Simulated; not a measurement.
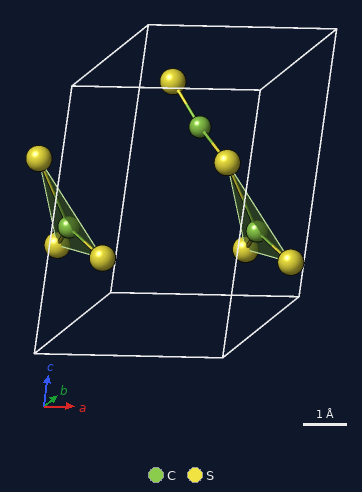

**Figure 1.** The input geometry (polyhedral view of the cell of the calculation, seen slightly off an axis; polyhedra are completed across the faces of the cell).

# Geometry relaxation, with input and output: CS2 (part 1 of 2)

The run: geometry relaxation of CS2 (P1, 6 atoms in the cell). Method and program: DFT PBE+D3(BJ), scalar-relativistic, plane waves, PAW.

The structure was made by a generator, so it may or may not be a known phase. The run did not end well.

## The program's output
```
Engine: dft, aarch64-unknown-linux-gnu
Pseudopotentials: kind: paw
Pseudopotential: C, paw, valence charge 4, recommended cutoff 420 eV (normal), C.paw
Pseudopotential: S, paw, valence charge 6, recommended cutoff 420 eV (normal), S.paw
Functional definition: PBE
  parameter kappa = 0.804
  parameter beta = 0.06672455060314922
  exchange = pbe_x(kappa = kappa, mu = beta*pi^2/3)
  correlation = pbe_c(beta = beta)
Crystal: 6 atoms, lattice volume = 129.616 Å³
Basis set: ecut = 420 eV, 2561 PW (Γ), exchange–correlation on 64×72×90 points (8 copies of the dense FFT grid, shifted against one another)
Bands: 22, of which v1, the nominal top of the filled ones, is band 16 counted from 1 (15 counted from 0)
Symmetry: 1 space group operations
Space group: P1 (ITA 1), of the structure as read, at distance tolerance 5.1e-5 Å
k-points: 36 of 64 (time reversal used)
Non-local potential: C, projectors of the file, l = 0: 2, l = 1: 2, l = 2: 1
Non-local potential: S, projectors of the file, l = 0: 2, l = 1: 2, l = 2: 2
PAW form: soft (Blöchl's): semilocal exchange-correlation on the pseudo side does not see the compensation charge
PAW one-centre angular grid: C, 110 points (default); XC on 64 Gauss nodes
PAW one-centre angular grid: S, 110 points (default); XC on 64 Gauss nodes
Initial density: superposition of atomic densities (neutral atoms: chi_scale 0, normalization atom), corrected by the library's trained network
Initial wavefunctions: pseudopotential atomic-orbital guess
Functional: x = pbe(κ = 0.804, μ = 0.2195149727645171), c = pbe(β = 0.06672455060314922)
SCF iter   1: F=—  HF=-4107.781827 eV  |F-HF|=—  |Δ(HF+E_count)|=         —  Δρ=6.52e-3  dr2=6.43e-2  ethr=1.77e-3  ⟨swp⟩=6.1  Hψ=4369  notcnv=0
preconditioner: auto → Resta (q_TF=auto, 2.161 Å⁻¹)  ε∞=4.1  [insulator: Δε(μ)=1.114 eV  Ē_g=10.473 eV  σ=0.100 eV  W_gap=1.00  n_scr=26 (ndim 8)  ℏωp=18.5 eV  f_vac=0.035  D(μ)=0.00/eV (n_scr^D=0)  ε∞_Penn≈4.1]
SCF iter   2: F=—  HF=-4107.762337 eV  |F-HF|=—  |Δ(HF+E_count)|=   1.95e-2  Δρ=2.86e-3  dr2=6.85e-3  ethr=2.01e-4  ⟨swp⟩=2.1  Hψ=1615  notcnv=0
SCF iter   3: F=—  HF=-4107.762564 eV  |F-HF|=—  |Δ(HF+E_count)|=   2.27e-4  Δρ=1.24e-3  dr2=1.70e-3  ethr=2.14e-5  ⟨swp⟩=2.2  Hψ=1312  notcnv=0
SCF iter   4: F=—  HF=-4107.762843 eV  |F-HF|=—  |Δ(HF+E_count)|=   2.79e-4  Δρ=3.78e-4  dr2=2.57e-4  ethr=5.32e-6  ⟨swp⟩=2.9  Hψ=1333  notcnv=0
SCF iter   5: F=—  HF=-4107.762863 eV  |F-HF|=—  |Δ(HF+E_count)|=   2.00e-5  Δρ=1.14e-4  dr2=2.06e-5  ethr=8.04e-7  ⟨swp⟩=2.7  Hψ=1280  notcnv=0
SCF iter   6: F=—  HF=-4107.762923 eV  |F-HF|=—  |Δ(HF+E_count)|=   5.93e-5  Δρ=4.56e-5  dr2=4.23e-6  ethr=6.42e-8  ⟨swp⟩=2.0  Hψ=1121  notcnv=0
SCF iter   7: F=—  HF=-4107.762924 eV  |F-HF|=—  |Δ(HF+E_count)|=   1.56e-6  Δρ=1.78e-5  dr2=6.65e-7  ethr=1.32e-8  ⟨swp⟩=2.0  Hψ=1266  notcnv=0  defer=1
SCF iter   8: F=-4107.762924 eV  HF=-4107.762924 eV  |F-HF|=2.85e-8  |Δ(HF+E_count)|=   2.56e-7  Δρ=5.39e-6  dr2=5.97e-8  ethr=3.13e-10  ⟨swp⟩=8.8  Hψ=4074  notcnv=0
SCF 1 converged in 8 iterations: F = -4107.762924 eV  dr2 = 5.97e-8
  greatest PAW one-centre occupation: 0.882 electrons in one spin orbital (limit 2), on the S atom at site 5 (counted from 0), in its partial waves of l = 0
relax step   1: F+E_penalty+E_count = -4107.76292445 eV  Δ(F+E_penalty+E_count) = +0.000e0 eV  max|allowed force component| = 2.104e-1 eV/Å  Δτ_max = 0.0000 Å  P = +0.877 GPa  Ω = 129.616 Å³  (8 SCF iters, dr2 threshold 1.00e-7 eV, accepted)
Crystal: 6 atoms, lattice volume = 132.219 Å³
Basis set: ecut = 420 eV, 2595 PW (Γ), exchange–correlation on 64×72×90 points (8 copies of the dense FFT grid, shifted against one another)
Initial density: handed on by an earlier stage of this run
Initial wavefunctions: those handed on with the density
iter 1 solved again at ethr=2.60e-4 eV; its pass at ethr=3.10e-3 eV (dr2=8.31e-2 eV) is discarded
SCF iter   1: F=—  HF=-4107.701709 eV  |F-HF|=—  |Δ(HF+E_count)|=         —  Δρ=9.28e-3  dr2=7.12e-2  ethr=2.60e-4  ⟨swp⟩=1.2  Hψ=5340  notcnv=0
preconditioner: auto → Resta (q_TF=auto, 2.154 Å⁻¹)  ε∞=4.1  [insulator: Δε(μ)=1.010 eV  Ē_g=10.355 eV  σ=0.100 eV  W_gap=1.00  n_scr=26 (ndim 8)  ℏωp=18.3 eV  f_vac=0.040  D(μ)=0.00/eV (n_scr^D=0)  ε∞_Penn≈4.1]
SCF iter   2: F=—  HF=-4107.691110 eV  |F-HF|=—  |Δ(HF+E_count)|=   1.06e-2  Δρ=4.70e-3  dr2=1.66e-2  ethr=2.23e-4  ⟨swp⟩=2.0  Hψ=1174  notcnv=0
SCF iter   3: F=—  HF=-4107.690722 eV  |F-HF|=—  |Δ(HF+E_count)|=   3.89e-4  Δρ=1.96e-3  dr2=7.22e-3  ethr=5.18e-5  ⟨swp⟩=2.4  Hψ=1411  notcnv=0
SCF iter   4: F=—  HF=-4107.689752 eV  |F-HF|=—  |Δ(HF+E_count)|=   9.70e-4  Δρ=4.02e-4  dr2=3.12e-4  ethr=2.25e-5  ⟨swp⟩=2.2  Hψ=1314  notcnv=0
SCF iter   5: F=—  HF=-4107.689859 eV  |F-HF|=—  |Δ(HF+E_count)|=   1.07e-4  Δρ=1.94e-4  dr2=8.75e-5  ethr=9.74e-7  ⟨swp⟩=3.0  Hψ=1270  notcnv=0
SCF iter   6: F=—  HF=-4107.689868 eV  |F-HF|=—  |Δ(HF+E_count)|=   8.36e-6  Δρ=7.26e-5  dr2=1.13e-5  ethr=2.74e-7  ⟨swp⟩=2.2  Hψ=1133  notcnv=0
SCF iter   7: F=—  HF=-4107.689876 eV  |F-HF|=—  |Δ(HF+E_count)|=   8.28e-6  Δρ=2.31e-5  dr2=1.17e-6  ethr=3.52e-8  ⟨swp⟩=2.1  Hψ=1187  notcnv=0
SCF iter   8: F=-4107.689877 eV  HF=-4107.689877 eV  |F-HF|=4.52e-8  |Δ(HF+E_count)|=   9.94e-7  Δρ=9.55e-6  dr2=2.00e-7  ethr=1.87e-9  ⟨swp⟩=6.9  Hψ=3838  notcnv=0
SCF 2 converged in 8 iterations: F = -4107.689877 eV  dr2 = 2.00e-7
relax step   2: F+E_penalty+E_count = -4107.68987712 eV  Δ(F+E_penalty+E_count) = +7.305e-2 eV  max|allowed force component| = 1.124e0 eV/Å  Δτ_max = 0.1932 Å  P = -0.475 GPa  Ω = 132.219 Å³  energy of the carried Pulay correction = -1.355e-3 eV  (8 SCF iters, dr2 threshold 6.00e-7 eV, rejected (line search))
Crystal: 6 atoms, lattice volume = 131.387 Å³
Basis set: ecut = 420 eV, 2589 PW (Γ), exchange–correlation on 64×72×90 points (8 copies of the dense FFT grid, shifted against one another)
iter 1 solved again at ethr=1.25e-4 eV; its pass at ethr=3.10e-3 eV (dr2=4.02e-2 eV) is discarded
SCF iter   1: F=—  HF=-4107.780841 eV  |F-HF|=—  |Δ(HF+E_count)|=         —  Δρ=7.44e-3  dr2=4.32e-2  ethr=1.25e-4  ⟨swp⟩=2.0  Hψ=5268  notcnv=0
preconditioner: auto → Resta (q_TF=auto, 2.156 Å⁻¹)  ε∞=4.1  [insulator: Δε(μ)=1.100 eV  Ē_g=10.449 eV  σ=0.100 eV  W_gap=1.00  n_scr=26 (ndim 8)  ℏωp=18.3 eV  f_vac=0.031  D(μ)=0.00/eV (n_scr^D=0)  ε∞_Penn≈4.1]
SCF iter   2: F=—  HF=-4107.774152 eV  |F-HF|=—  |Δ(HF+E_count)|=   6.69e-3  Δρ=3.76e-3  dr2=1.00e-2  ethr=1.25e-4  ⟨swp⟩=2.2  Hψ=1187  notcnv=0
SCF iter   3: F=—  HF=-4107.773718 eV  |F-HF|=—  |Δ(HF+E_count)|=   4.35e-4  Δρ=1.37e-3  dr2=3.44e-3  ethr=3.13e-5  ⟨swp⟩=2.2  Hψ=1354  notcnv=0
SCF iter   4: F=—  HF=-4107.773251 eV  |F-HF|=—  |Δ(HF+E_count)|=   4.67e-4  Δρ=3.16e-4  dr2=2.02e-4  ethr=1.07e-5  ⟨swp⟩=2.6  Hψ=1370  notcnv=0
SCF iter   5: F=—  HF=-4107.773305 eV  |F-HF|=—  |Δ(HF+E_count)|=   5.45e-5  Δρ=1.70e-4  dr2=6.82e-5  ethr=6.31e-7  ⟨swp⟩=2.5  Hψ=1289  notcnv=0
SCF iter   6: F=—  HF=-4107.773364 eV  |F-HF|=—  |Δ(HF+E_count)|=   5.93e-5  Δρ=5.95e-5  dr2=6.96e-6  ethr=2.13e-7  ⟨swp⟩=2.6  Hψ=1327  notcnv=0
SCF iter   7: F=—  HF=-4107.773368 eV  |F-HF|=—  |Δ(HF+E_count)|=   3.63e-6  Δρ=1.65e-5  dr2=6.12e-7  ethr=2.17e-8  ⟨swp⟩=2.1  Hψ=1169  notcnv=0
SCF iter   8: F=—  HF=-4107.773369 eV  |F-HF|=—  |Δ(HF+E_count)|=   6.99e-7  Δρ=4.60e-6  dr2=4.18e-8  ethr=1.91e-9  ⟨swp⟩=2.0  Hψ=1229  notcnv=0
SCF iter   9: F=—  HF=-4107.773369 eV  |F-HF|=—  |Δ(HF+E_count)|=   7.89e-8  Δρ=1.58e-6  dr2=5.30e-9  ethr=1.31e-10  ⟨swp⟩=2.0  Hψ=1297  notcnv=0
SCF iter  10: F=-4107.773369 eV  HF=-4107.773369 eV  |F-HF|=1.70e-9  |Δ(HF+E_count)|=   6.40e-9  Δρ=1.08e-6  dr2=2.82e-9  ethr=1.20e-11  ⟨swp⟩=5.0  Hψ=2888  notcnv=0
SCF 3 converged in 10 iterations: F = -4107.773369 eV  dr2 = 2.82e-9
relax step   3: F+E_penalty+E_count = -4107.77336889 eV  Δ(F+E_penalty+E_count) = -1.044e-2 eV  max|allowed force component| = 1.456e-1 eV/Å  Δτ_max = 0.0464 Å  P = +0.584 GPa  Ω = 131.387 Å³  energy of the carried Pulay correction = -9.249e-4 eV  (10 SCF iters, accepted)
Crystal: 6 atoms, lattice volume = 135.414 Å³
Basis set: ecut = 420 eV, 2667 PW (Γ), exchange–correlation on 64×72×90 points (8 copies of the dense FFT grid, shifted against one another)
iter 1 solved again at ethr=5.56e-5 eV; its pass at ethr=3.10e-3 eV (dr2=1.78e-2 eV) is discarded
SCF iter   1: F=—  HF=-4107.783572 eV  |F-HF|=—  |Δ(HF+E_count)|=         —  Δρ=3.65e-3  dr2=1.79e-2  ethr=5.56e-5  ⟨swp⟩=2.0  Hψ=5096  notcnv=0
preconditioner: auto → Resta (q_TF=auto, 2.145 Å⁻¹)  ε∞=4.0  [insulator: Δε(μ)=1.224 eV  Ē_g=10.378 eV  σ=0.100 eV  W_gap=1.00  n_scr=26 (ndim 8)  ℏωp=18.1 eV  f_vac=0.045  D(μ)=0.00/eV (n_scr^D=0)  ε∞_Penn≈4.0]
SCF iter   2: F=—  HF=-4107.780406 eV  |F-HF|=—  |Δ(HF+E_count)|=   3.17e-3  Δρ=1.81e-3  dr2=3.38e-3  ethr=5.56e-5  ⟨swp⟩=2.3  Hψ=1244  notcnv=0
SCF iter   3: F=—  HF=-4107.780019 eV  |F-HF|=—  |Δ(HF+E_count)|=   3.87e-4  Δρ=8.75e-4  dr2=7.09e-4  ethr=1.06e-5  ⟨swp⟩=2.2  Hψ=1330  notcnv=0
SCF iter   4: F=—  HF=-4107.780006 eV  |F-HF|=—  |Δ(HF+E_count)|=   1.26e-5  Δρ=1.46e-4  dr2=2.87e-5  ethr=2.22e-6  ⟨swp⟩=2.0  Hψ=1368  notcnv=0
SCF iter   5: F=—  HF=-4107.780012 eV  |F-HF|=—  |Δ(HF+E_count)|=   5.85e-6  Δρ=5.64e-5  dr2=5.77e-6  ethr=8.98e-8  ⟨swp⟩=2.6  Hψ=1301  notcnv=0
SCF iter   6: F=—  HF=-4107.780017 eV  |F-HF|=—  |Δ(HF+E_count)|=   5.14e-6  Δρ=2.52e-5  dr2=1.13e-6  ethr=1.80e-8  ⟨swp⟩=2.0  Hψ=1177  notcnv=0
SCF iter   7: F=-4107.780018 eV  HF=-4107.780018 eV  |F-HF|=6.78e-8  |Δ(HF+E_count)|=   8.35e-7  Δρ=8.08e-6  dr2=1.29e-7  ethr=1.87e-9  ⟨swp⟩=6.6  Hψ=3732  notcnv=0
SCF 4 converged in 7 iterations: F = -4107.780018 eV  dr2 = 1.29e-7
relax step   4: F+E_penalty+E_count = -4107.78001817 eV  Δ(F+E_penalty+E_count) = -6.649e-3 eV  max|allowed force component| = 7.765e-2 eV/Å  Δτ_max = 0.0422 Å  P = -0.108 GPa  Ω = 135.414 Å³  energy of the carried Pulay correction = -2.982e-3 eV  (7 SCF iters, dr2 threshold 6.00e-7 eV, accepted)
Crystal: 6 atoms, lattice volume = 136.559 Å³
Basis set: ecut = 420 eV, 2697 PW (Γ), exchange–correlation on 64×72×90 points (8 copies of the dense FFT grid, shifted against one another)
iter 1 solved again at ethr=5.97e-5 eV; its pass at ethr=3.10e-3 eV (dr2=1.91e-2 eV) is discarded
SCF iter   1: F=—  HF=-4107.788491 eV  |F-HF|=—  |Δ(HF+E_count)|=         —  Δρ=4.57e-3  dr2=2.00e-2  ethr=5.97e-5  ⟨swp⟩=2.1  Hψ=5355  notcnv=0
preconditioner: auto → Resta (q_TF=auto, 2.142 Å⁻¹)  ε∞=4.0  [insulator: Δε(μ)=1.292 eV  Ē_g=10.371 eV  σ=0.100 eV  W_gap=1.00  n_scr=24 (ndim 8)  ℏωp=18.0 eV  f_vac=0.042  D(μ)=0.00/eV (n_scr^D=0)  ε∞_Penn≈4.0]
SCF iter   2: F=—  HF=-4107.784933 eV  |F-HF|=—  |Δ(HF+E_count)|=   3.56e-3  Δρ=2.35e-3  dr2=4.48e-3  ethr=5.97e-5  ⟨swp⟩=1.5  Hψ=897  notcnv=0
SCF iter   3: F=—  HF=-4107.784653 eV  |F-HF|=—  |Δ(HF+E_count)|=   2.80e-4  Δρ=5.69e-4  dr2=6.03e-4  ethr=1.40e-5  ⟨swp⟩=2.6  Hψ=1303  notcnv=0
SCF iter   4: F=—  HF=-4107.784615 eV  |F-HF|=—  |Δ(HF+E_count)|=   3.80e-5  Δρ=2.31e-4  dr2=1.09e-4  ethr=1.88e-6  ⟨swp⟩=2.4  Hψ=1278  notcnv=0
SCF iter   5: F=—  HF=-4107.784554 eV  |F-HF|=—  |Δ(HF+E_count)|=   6.08e-5  Δρ=8.33e-5  dr2=1.74e-5  ethr=3.41e-7  ⟨swp⟩=2.4  Hψ=1341  notcnv=0
SCF iter   6: F=—  HF=-4107.784559 eV  |F-HF|=—  |Δ(HF+E_count)|=   4.33e-6  Δρ=3.52e-5  dr2=3.19e-6  ethr=5.45e-8  ⟨swp⟩=3.0  Hψ=1273  notcnv=0
```

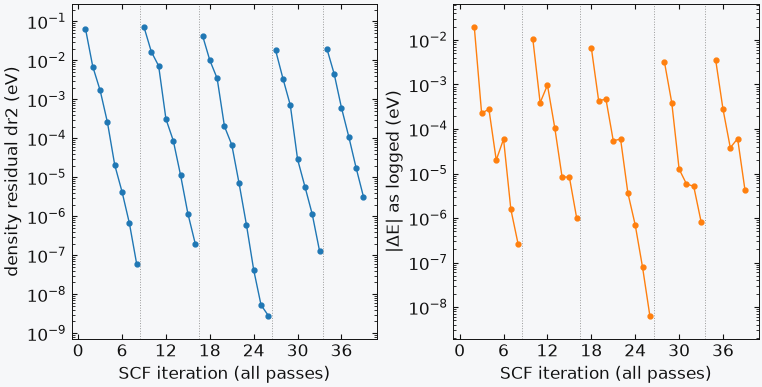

**Figure 2.** Convergence of the self-consistent field: density residual dr2 and size of the energy change against the SCF iteration. Dotted lines part the SCF passes that the log prints in full.

Run time: the PBE+D3(BJ) cell relaxation behind this (6 atoms in its input) was stopped at its time limit after 55 s of wall time on one thread of Arm Neoverse V1, with a peak memory of 0.37 GiB. The command was `dft run input.yaml --threads 1 --pin off --max-ram 2560MiB --backend cpu --events-out ev --progress --plain --runs-dir out`. The host was shared, so the time is rough. The program was a development build.
